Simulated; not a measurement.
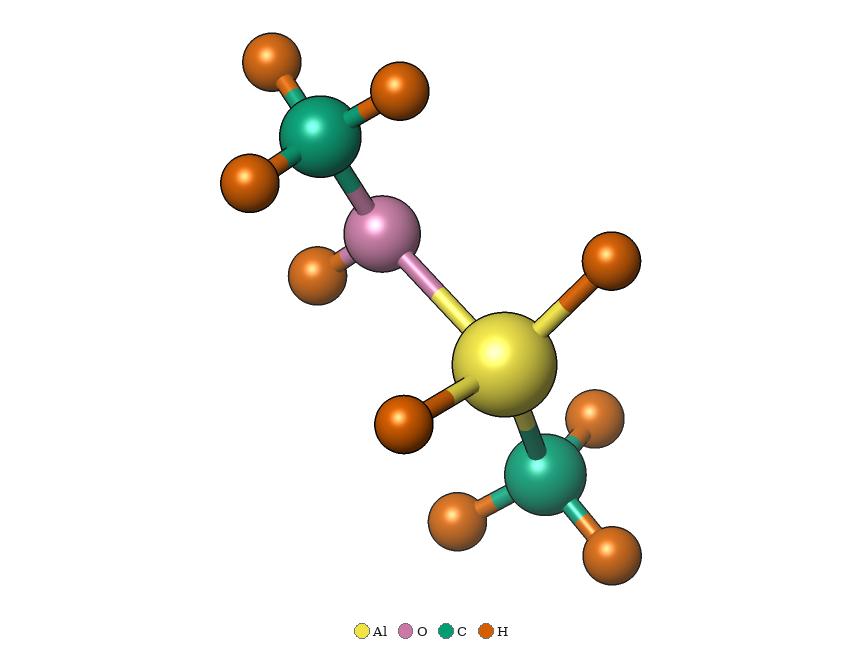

The computed structure is the end point of a PBE0-D4/def2-TZVP optimisation. Properties computed with RKS PBE0-D4/def2-TZVPP.

What does the calculation give?

The species is C2H9AlO.
- HOMO energy (Kohn–Sham orbital): −7.20 eV
- LUMO energy (Kohn–Sham orbital): −0.16 eV
- HOMO–LUMO gap: 7.04 eV
- dispersion correction: −16.7 kJ/mol

Timing: a run of the PBE0-D4/def2-TZVPP calculation behind this (13 atoms in its input) took 4.3 s of wall time on 4 threads of Arm Neoverse N1. The host was shared with other jobs. The program was a development build.
